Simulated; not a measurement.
## Nudged elastic band of Si8ClO16 (part 2 of 4)

The same run, continued: Si8ClO16 (slab, 25 atoms in the cell); DFT LDA, scalar-relativistic, plane waves, PAW, PAW set soft_1, spin-polarised; cutoff 420 eV, 2×2×1 k-mesh, Fermi–Dirac smearing of 0.02 eV, collinear spins. The structure derives from an entry of the Crystallography Open Database. The input holds or restrains some coordinates. It belongs to a series of runs on one base structure; here: band between the two ends.

What the program printed, continued
```
NEB image 4
preconditioner: auto → Resta (q_TF=auto, 1.958 Å⁻¹)  ε∞=1.8  [insulator: Δε(μ)=0.142 eV  Ē_g=13.162 eV  σ=0.020 eV  W_gap=0.64  n_scr=112 (ndim 8)  ℏωp=12.0 eV  f_vac=0.555  D(μ)=19.76/eV (n_scr^D=110)  ε∞_Penn≈1.8  vacuum switching on, ρ_ref=1.3e-2 e/Å³]
spin=Collinear: Resta preconditioning applied to the charge; magnetization (m = ρ↑ − ρ↓) channel mixes plain (no charge-response kernel on spin).
Mixer restart at iter 11: flushing history
spin-set hold released at iteration 11 (site moments contracting): the magnetisation degrees of freedom join the quasi-Newton model from the next iteration; the mixer history was flushed
The SCF converged. Along the directions that its mixing steps explored, a Ritz value of the dielectric operator 1 − χ₀K read negative at each of the last 4 readings (its real part and the size of its imaginary part sum to between -0.79 and -0.78).
  greatest PAW one-centre occupation: 0.923 electrons in one spin orbital (limit 2), on the Cl atom at site 24 (counted from 0), in its partial waves of l = 0
NEB image 5
preconditioner: auto → LDOS  [metal: Δε(μ)=0.030 eV  Ē_g=13.074 eV  σ=0.020 eV  W_gap=0.36  n_scr=112 (ndim 8)  ℏωp=12.0 eV  f_vac=0.556  D(μ)=32.55/eV (n_scr^D=234)]
spin=Collinear: LDOS preconditioning applied to the charge; magnetization (m = ρ↑ − ρ↓) channel mixes plain (no charge-response kernel on spin).
Mixer restart at iter 16: flushing history
spin-set hold released at iteration 16 (site moments' squared step at or under half its running peak, from the soft ceiling on): the magnetisation degrees of freedom join the quasi-Newton model from the next iteration; the mixer history was flushed
The SCF converged. Along the directions that its mixing steps explored, a Ritz value of the dielectric operator 1 − χ₀K read negative at each of the last 4 readings (its real part and the size of its imaginary part sum to between -0.72 and -0.71).
  greatest PAW one-centre occupation: 0.928 electrons in one spin orbital (limit 2), on the Cl atom at site 24 (counted from 0), in its partial waves of l = 0
NEB image 6
preconditioner: auto → LDOS  [metal: Δε(μ)=0.022 eV  Ē_g=13.239 eV  σ=0.020 eV  W_gap=0.27  n_scr=112 (ndim 8)  ℏωp=12.0 eV  f_vac=0.556  D(μ)=39.96/eV (n_scr^D=316)]
spin=Collinear: LDOS preconditioning applied to the charge; magnetization (m = ρ↑ − ρ↓) channel mixes plain (no charge-response kernel on spin).
Mixer restart at iter 10: flushing history
spin-set hold released at iteration 10 (site moments contracting): the magnetisation degrees of freedom join the quasi-Newton model from the next iteration; the mixer history was flushed
NEB image 7
preconditioner: auto → Resta (q_TF=auto, 1.958 Å⁻¹)  ε∞=1.8  [insulator: Δε(μ)=0.142 eV  Ē_g=13.331 eV  σ=0.020 eV  W_gap=0.64  n_scr=112 (ndim 8)  ℏωp=12.1 eV  f_vac=0.557  D(μ)=19.77/eV (n_scr^D=110)  ε∞_Penn≈1.8  vacuum switching on, ρ_ref=1.3e-2 e/Å³]
spin=Collinear: Resta preconditioning applied to the charge; magnetization (m = ρ↑ − ρ↓) channel mixes plain (no charge-response kernel on spin).
preconditioner: auto → LDOS  [metal: Δε(μ)=0.002 eV  Ē_g=12.332 eV  σ=0.020 eV  W_gap=0.03  n_scr=112 (ndim 8)  ℏωp=12.3 eV  f_vac=0.569  D(μ)=24.17/eV (n_scr^D=168)]
spin=Collinear: LDOS preconditioning applied to the charge; magnetization (m = ρ↑ − ρ↓) channel mixes plain (no charge-response kernel on spin).
Mixer restart at iter 8: flushing history
spin-set hold released at iteration 8 (site moments contracting): the magnetisation degrees of freedom join the quasi-Newton model from the next iteration; the mixer history was flushed
The SCF converged. Along the directions that its mixing steps explored, a Ritz value of the dielectric operator 1 − χ₀K read negative at each of the last 4 readings (its real part and the size of its imaginary part sum to between -0.74 and -0.33).
NEB iter   1: max|band force component| = 2.059e0 eV/Å  barrier→ = 0.2006 eV  barrier← = 1.6853 eV  Δτ_max = 0.0690 Å  (350 SCF iters)
  M     (μB):  +0.4828  +0.9899  +0.2682  +0.2561  -0.2533  +0.7492  +0.5052  +0.7078  +0.9698
  M_abs (μB):   1.0715   1.1890   0.4340   0.4651   0.3863   0.8318   1.0384   0.7467   1.0150
NEB image 1
Initial density: handed on by an earlier stage of this run
Starting moments: Σ|m| = 0.51 μB on 2 of 25 sites; this step starts from the density that it was given
Initial wavefunctions: those handed on with the density
preconditioner: auto → Resta (q_TF=auto, 1.958 Å⁻¹)  ε∞=1.9  [insulator: Δε(μ)=0.146 eV  Ē_g=14.436 eV  σ=0.020 eV  W_gap=0.71  n_scr=112 (ndim 8)  ℏωp=13.6 eV  f_vac=0.601  D(μ)=9.91/eV (n_scr^D=48)  ε∞_Penn≈1.9  vacuum switching on, ρ_ref=1.5e-2 e/Å³]
spin=Collinear: Resta preconditioning applied to the charge; magnetization (m = ρ↑ − ρ↓) channel mixes plain (no charge-response kernel on spin).
NEB image 2
preconditioner: auto → Resta (q_TF=auto, 1.958 Å⁻¹)  ε∞=1.9  [insulator: Δε(μ)=0.073 eV  Ē_g=14.598 eV  σ=0.020 eV  W_gap=0.72  n_scr=112 (ndim 8)  ℏωp=13.7 eV  f_vac=0.601  D(μ)=5.72/eV (n_scr^D=18)  ε∞_Penn≈1.9  vacuum switching on, ρ_ref=1.5e-2 e/Å³]
spin=Collinear: Resta preconditioning applied to the charge; magnetization (m = ρ↑ − ρ↓) channel mixes plain (no charge-response kernel on spin).
The SCF converged. Along the directions that its mixing steps explored, a Ritz value of the dielectric operator 1 − χ₀K read negative at each of the last 4 readings (its real part and the size of its imaginary part sum to between -0.77 and -0.74).
  greatest PAW one-centre occupation: 0.914 electrons in one spin orbital (limit 2), on the Cl atom at site 24 (counted from 0), in its partial waves of l = 0
NEB image 3
preconditioner: auto → LDOS  [metal: Δε(μ)=0.021 eV  Ē_g=14.597 eV  σ=0.020 eV  W_gap=0.25  n_scr=112 (ndim 8)  ℏωp=13.7 eV  f_vac=0.601  D(μ)=11.57/eV (n_scr^D=56)]
spin=Collinear: LDOS preconditioning applied to the charge; magnetization (m = ρ↑ − ρ↓) channel mixes plain (no charge-response kernel on spin).
The SCF converged. Along the directions that its mixing steps explored, a Ritz value of the dielectric operator 1 − χ₀K read negative at each of the last 4 readings (its real part and the size of its imaginary part sum to between -0.78 and -0.58).
  greatest PAW one-centre occupation: 0.918 electrons in one spin orbital (limit 2), on the Cl atom at site 24 (counted from 0), in its partial waves of l = 0
NEB image 4
preconditioner: auto → Resta (q_TF=auto, 1.958 Å⁻¹)  ε∞=1.9  [insulator: Δε(μ)=0.076 eV  Ē_g=14.600 eV  σ=0.020 eV  W_gap=0.74  n_scr=112 (ndim 8)  ℏωp=13.7 eV  f_vac=0.601  D(μ)=4.99/eV (n_scr^D=16)  ε∞_Penn≈1.9  vacuum switching on, ρ_ref=1.5e-2 e/Å³]
spin=Collinear: Resta preconditioning applied to the charge; magnetization (m = ρ↑ − ρ↓) channel mixes plain (no charge-response kernel on spin).
The SCF converged. Along the directions that its mixing steps explored, a Ritz value of the dielectric operator 1 − χ₀K read negative at each of the last 4 readings (its real part and the size of its imaginary part sum to between -0.79 and -0.78).
  greatest PAW one-centre occupation: 0.924 electrons in one spin orbital (limit 2), on the Cl atom at site 24 (counted from 0), in its partial waves of l = 0
NEB image 5
preconditioner: auto → LDOS  [metal: Δε(μ)=0.021 eV  Ē_g=14.619 eV  σ=0.020 eV  W_gap=0.25  n_scr=112 (ndim 8)  ℏωp=13.7 eV  f_vac=0.602  D(μ)=10.16/eV (n_scr^D=48)]
spin=Collinear: LDOS preconditioning applied to the charge; magnetization (m = ρ↑ − ρ↓) channel mixes plain (no charge-response kernel on spin).
The SCF converged. Along the directions that its mixing steps explored, a Ritz value of the dielectric operator 1 − χ₀K read negative at each of the last 4 readings (its real part and the size of its imaginary part sum to between -0.77 and -0.76).
NEB image 6
preconditioner: auto → LDOS  [metal: Δε(μ)=0.004 eV  Ē_g=14.639 eV  σ=0.020 eV  W_gap=0.05  n_scr=112 (ndim 8)  ℏωp=13.7 eV  f_vac=0.602  D(μ)=17.93/eV (n_scr^D=94)]
spin=Collinear: LDOS preconditioning applied to the charge; magnetization (m = ρ↑ − ρ↓) channel mixes plain (no charge-response kernel on spin).
NEB image 7
preconditioner: auto → LDOS  [metal: Δε(μ)=0.033 eV  Ē_g=14.635 eV  σ=0.020 eV  W_gap=0.39  n_scr=112 (ndim 8)  ℏωp=13.7 eV  f_vac=0.602  D(μ)=11.09/eV (n_scr^D=56)]
spin=Collinear: LDOS preconditioning applied to the charge; magnetization (m = ρ↑ − ρ↓) channel mixes plain (no charge-response kernel on spin).
The SCF converged. Along the directions that its mixing steps explored, a Ritz value of the dielectric operator 1 − χ₀K read negative at each of the last 4 readings (its real part and the size of its imaginary part sum to between -0.73 and -0.71).
NEB iter   2: max|band force component| = 1.693e0 eV/Å  barrier→ = 0.0997 eV  barrier← = 1.5844 eV  Δτ_max = 0.2000 Å  (168 SCF iters)
[... from here on the SCF iterations and repeated set-up lines of each step are left out, up to the last step ...]
NEB image 1
NEB image 2
NEB image 3
NEB image 4
NEB image 5
NEB image 6
NEB image 7
NEB iter   3: max|band force component| = 8.071e0 eV/Å  barrier→ = 0.0202 eV  barrier← = 1.5049 eV  Δτ_max = 0.1004 Å  (173 SCF iters)
NEB image 1
NEB image 2
NEB image 3
NEB image 4
NEB image 5
NEB image 6
NEB image 7
NEB iter   4: max|band force component| = 9.534e-1 eV/Å  barrier→ = 0.0069 eV  barrier← = 1.4916 eV  Δτ_max = 0.1665 Å  (140 SCF iters)
NEB image 1
NEB image 2
NEB image 3
NEB image 4
NEB image 5
NEB image 6
NEB image 7
NEB iter   5: max|band force component| = 3.213e-1 eV/Å  barrier→ = 0.0030 eV  barrier← = 1.4877 eV  CI = image 2  Δτ_max = 0.0239 Å  (139 SCF iters)
NEB image 1
NEB image 2
NEB image 3
NEB image 4
NEB image 5
NEB image 6
NEB image 7
NEB iter   6: max|band force component| = 1.990e-1 eV/Å  barrier→ = 0.0008 eV  barrier← = 1.4855 eV  CI = image 2  Δτ_max = 0.0318 Å  (120 SCF iters)
NEB image 1
NEB image 2
NEB image 3
NEB image 4
NEB image 5
NEB image 6
NEB image 7
NEB iter   7: max|band force component| = 6.635e-2 eV/Å  barrier→ = -0.0004 eV  barrier← = 1.4843 eV  CI = image 2  Δτ_max = 0.0201 Å  (121 SCF iters)
  M     (μB):  +0.4828  +0.9819  +0.3142  +0.5330  -0.7419  +0.9915  +0.4717  +0.6862  +0.9698
  M_abs (μB):   1.0715   1.2009   0.4898   0.6509   0.7870   1.0381   1.0110   0.7256   1.0150
NEB image 1
preconditioner: auto → LDOS  [metal: Δε(μ)=0.012 eV  Ē_g=14.575 eV  σ=0.020 eV  W_gap=0.14  n_scr=112 (ndim 8)  ℏωp=13.7 eV  f_vac=0.601  D(μ)=7.88/eV (n_scr^D=26)]
spin=Collinear: LDOS preconditioning applied to the charge; magnetization (m = ρ↑ − ρ↓) channel mixes plain (no charge-response kernel on spin).
NEB image 2
preconditioner: auto → LDOS  [metal: Δε(μ)=0.016 eV  Ē_g=14.530 eV  σ=0.020 eV  W_gap=0.19  n_scr=112 (ndim 8)  ℏωp=13.7 eV  f_vac=0.600  D(μ)=11.79/eV (n_scr^D=56)]
spin=Collinear: LDOS preconditioning applied to the charge; magnetization (m = ρ↑ − ρ↓) channel mixes plain (no charge-response kernel on spin).
The SCF converged. Along the directions that its mixing steps explored, a Ritz value of the dielectric operator 1 − χ₀K read negative at each of the last 4 readings (its real part and the size of its imaginary part sum to between -0.69 and -0.69).
NEB image 3
preconditioner: auto → Resta (q_TF=auto, 1.958 Å⁻¹)  ε∞=1.9  [insulator: Δε(μ)=0.109 eV  Ē_g=14.545 eV  σ=0.020 eV  W_gap=0.58  n_scr=112 (ndim 8)  ℏωp=13.7 eV  f_vac=0.600  D(μ)=8.25/eV (n_scr^D=26)  ε∞_Penn≈1.9  vacuum switching on, ρ_ref=1.5e-2 e/Å³]
spin=Collinear: Resta preconditioning applied to the charge; magnetization (m = ρ↑ − ρ↓) channel mixes plain (no charge-response kernel on spin).
NEB image 4
preconditioner: auto → LDOS  [metal: Δε(μ)=0.020 eV  Ē_g=14.560 eV  σ=0.020 eV  W_gap=0.24  n_scr=112 (ndim 8)  ℏωp=13.7 eV  f_vac=0.601  D(μ)=11.97/eV (n_scr^D=56)]
spin=Collinear: LDOS preconditioning applied to the charge; magnetization (m = ρ↑ − ρ↓) channel mixes plain (no charge-response kernel on spin).
The SCF converged. Along the directions that its mixing steps explored, a Ritz value of the dielectric operator 1 − χ₀K read negative at each of the last 4 readings (its real part and the size of its imaginary part sum to between -0.79 and -0.73).
NEB image 5
preconditioner: auto → LDOS  [metal: Δε(μ)=0.025 eV  Ē_g=14.653 eV  σ=0.020 eV  W_gap=0.28  n_scr=112 (ndim 8)  ℏωp=13.7 eV  f_vac=0.601  D(μ)=9.10/eV (n_scr^D=38)]
spin=Collinear: LDOS preconditioning applied to the charge; magnetization (m = ρ↑ − ρ↓) channel mixes plain (no charge-response kernel on spin).
NEB image 6
preconditioner: auto → LDOS  [metal: Δε(μ)=0.009 eV  Ē_g=14.448 eV  σ=0.020 eV  W_gap=0.11  n_scr=112 (ndim 8)  ℏωp=13.6 eV  f_vac=0.602  D(μ)=9.34/eV (n_scr^D=40)]
spin=Collinear: LDOS preconditioning applied to the charge; magnetization (m = ρ↑ − ρ↓) channel mixes plain (no charge-response kernel on spin).
NEB image 7
preconditioner: auto → LDOS  [metal: Δε(μ)=0.011 eV  Ē_g=14.437 eV  σ=0.020 eV  W_gap=0.14  n_scr=112 (ndim 8)  ℏωp=13.6 eV  f_vac=0.602  D(μ)=12.68/eV (n_scr^D=56)]
spin=Collinear: LDOS preconditioning applied to the charge; magnetization (m = ρ↑ − ρ↓) channel mixes plain (no charge-response kernel on spin).
The SCF converged. Along the directions that its mixing steps explored, a Ritz value of the dielectric operator 1 − χ₀K read negative at each of the last 4 readings (its real part and the size of its imaginary part sum to between -0.70 and -0.68).
NEB image 1
NSCF: frozen V_eff on 4 k-points
NEB image 3
NSCF: frozen V_eff on 4 k-points
NEB image 4
NSCF: frozen V_eff on 4 k-points
NEB image 5
NSCF: frozen V_eff on 4 k-points
NEB image 6
NSCF: frozen V_eff on 4 k-points
NEB image 7
NSCF: frozen V_eff on 4 k-points
NEB image 2
NSCF: frozen V_eff on 4 k-points
the band table was solved once a step of the walk had ended and its energy, with any forces and stress, was formed, with the checks that follow a solve (3945 applications of the Hamiltonian). They found nothing against the state; the energy, forces and stress were not computed again (output.eigenvalues in the input reference)
NEB iter   8: max|band force component| = 4.942e-2 eV/Å  barrier→ = -0.0009 eV  barrier← = 1.4838 eV  CI = image 2  Δτ_max = 0.0000 Å  (112 SCF iters)
  M     (μB):  +0.4828  +0.9819  +0.3147  +0.5354  -0.7393  +0.9908  +0.4703  +0.6855  +0.9698
  M_abs (μB):   1.0715   1.2035   0.4879   0.6475   0.7842   1.0374   1.0095   0.7249   1.0150
```

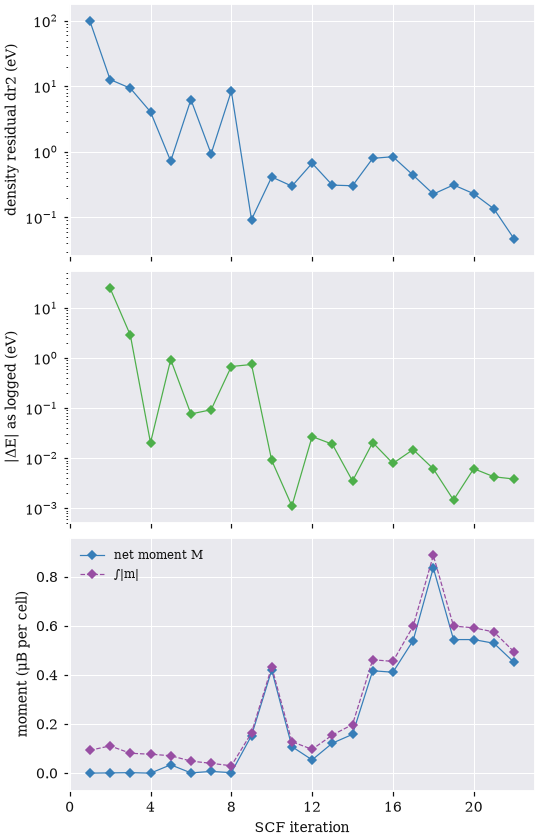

Fig. 1: Convergence of the self-consistent field: density residual dr2, size of the energy change and magnetic moment against the SCF iteration. The residual lingers near 0.3 from about step 10 to 20 before it falls again. The net moment doesn't settle. Over the last steps it still swings between 0.5 and 0.8 μB per cell.

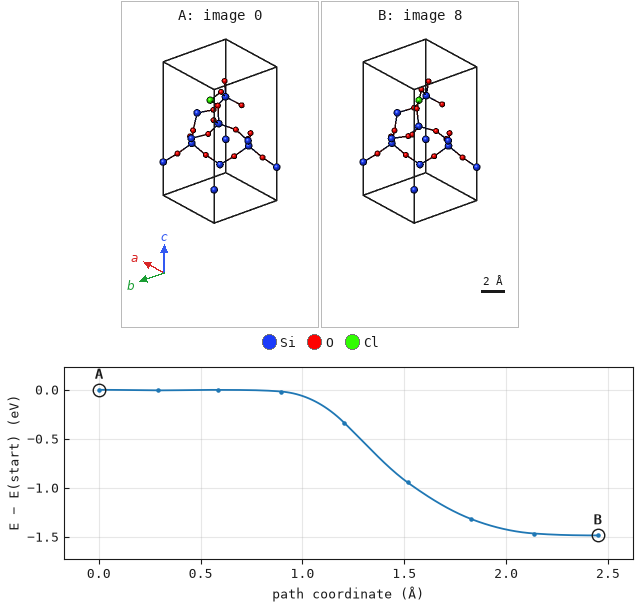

Fig. 2: Images of the last band (counted from 0; ball-and-stick, simulation cell, with the vacuum cut short, seen at an oblique angle) above the energy along the path; the line is a cubic interpolation that uses the forces. No image lies above both ends; the end is 1.485 eV below the start. The path is 2.45 Å long, and O16 moves most (1.30 Å). The band converged in 8 iterations. The end points carry forces over 0.1 eV/Å, so they aren't fully relaxed minima and the barriers are approximate.

```
No search for a lower state was made along the close's negative reading: the deck asks for none (scf.lower_state_search: off) (following: asked_to_warn; scf.lower_state_search in the input reference).
Magnetization: 0.3147 μB (67.6573 up, 67.3427 down)
Absolute magnetization: 0.4879 μB (∫|ρ↑−ρ↓|, with the PAW one-centre terms)
Spin contamination: 0.0418 ħ² per cell (⟨S²⟩ above its minimum at these occupations)
Per-site moments (μB) at R_I (Å): [(-1.747954516146401e-6, 0.6589356766040992), (5.869480702085674e-6, 0.6571638775209465), (2.0730885793931477e-6, 0.6399871233203571), (-6.368192105940577e-6, 0.6561659708690768), (3.43922140416907e-6, 0.6399871233203569), (-1.9012735488906294e-6, 0.6592426696717784), (0.0009791611597778605, 0.6516747168584313), (-3.416769547749087e-5, 0.6399871233203572), (0.00033863387521879535, 0.6588943155092368), (-0.013437417164635347, 0.6921079044113381), (-0.0003047618973969519, 0.6612782634903991), (-0.0030227453810449867, 0.6949704707401664), (0.0008961588456311742, 0.6532216487680345), (1.0573552516487449e-6, 0.6399871233203569), (0.00010093324693871346, 0.6571638775209465), (0.13885682117222478, 0.6516747168584313), (0.00034053509128744477, 0.6611179677494254), (0.14168004535451814, 0.6532216487680345), (-5.506646803677287e-7, 0.6561659708690768), (-3.2929371988966624e-5, 0.6588943155092368), (-2.345288705301233e-5, 0.6399871233203572), (-4.918615075168142e-6, 0.6589356766040992), (-2.2877957286689898e-5, 0.6399871233203572), (1.3073341672989714e-5, 0.6584908969188845), (-0.017854274723157548, 0.7080620324428609)]
Free energy (F): -14806.358064 eV
Harris-Foulkes:  -14806.358064 eV  (|F-HF|=6.22e-10)
Internal energy: -14806.344681 eV  (E = F + TS)
E sigma→0 (E₀):  -14806.35
[...]
  atom  21  O      1.09488591     1.07516011     1.62685558
  atom  22  O      0.00612992     0.00633749     0.00868115
  atom  23  O     -1.14916993    -1.17800379     1.73677963
  atom  24  O      0.00151024    -0.00073875    -0.00393917
  atom  25  Cl    -0.00957449    -0.00463844     0.00503419
  max |Σ_I F_I| component: 1.65e-3 eV/Å
--- Band table (eV; the first three rows and the last of 8) ---
  k-point 0 ↑: bands = ["-24.3635", "-24.0381", "-23.7702", "-23.5051", "-23.3986", "-23.3930", "-22.9822", "-22.6441", "-22.6175", "-22.5399", "-22.3546", "-22.1620", "-22.0995", "-21.9022", "-20.3004", "-19.5769", "-17.5856", "-14.6379", "-13.1007", "-13.0565", "-12.5973", "-12.5037", "-12.2477", "-11.6024", "-11.0502", "-11.0165", "-10.8245", "-10.6577", "-10.2349", "-10.1218", "-9.5701", "-8.6013", "-8.5997", "-8.4138", "-8.3109", "-8.1781", "-8.0860", "-7.9492", "-7.8044", "-7.7062", "-7.5861", "-7.5223", "-7.4110", "-7.3772", "-7.3584", "-7.3524", "-7.2004", "-6.9851", "-6.7070", "-6.5755", "-6.5000", "-6.4515", "-6.2252", "-6.1105", "-6.0264", "-5.9733", "-5.9048", "-5.8748", "-5.6149", "-5.4048", "-4.9614", "-4.8460", "-4.3302", "-4.1637", "-3.7868", "-3.7819", "-3.4137", "-3.3887", "-2.6609", "-0.1893", "0.4256", "0.8422", "0.8828", "2.0201", "2.5553", "2.6646", "3.2540", "3.3225", "3.3800", "3.4735", "3.7875", "3.9302", "4.0696", "4.2146", "4.2396", "4.3808", "4.4365", "4.6482", "4.7667", "4.7708", "4.9236", "5.1032", "5.1523"]
```

Time and hardware: the LDA path search behind this (25 atoms in its input) took 20 min on 4 threads of AMD EPYC 7B13 (Zen 3), with a peak memory of 5.8 GiB. Command: `dft run input.yaml --threads 4 --pin off --max-ram 10240MiB --backend cpu --events-out ev --progress --plain --runs-dir out`. The host was shared with other jobs. The program was a development build.
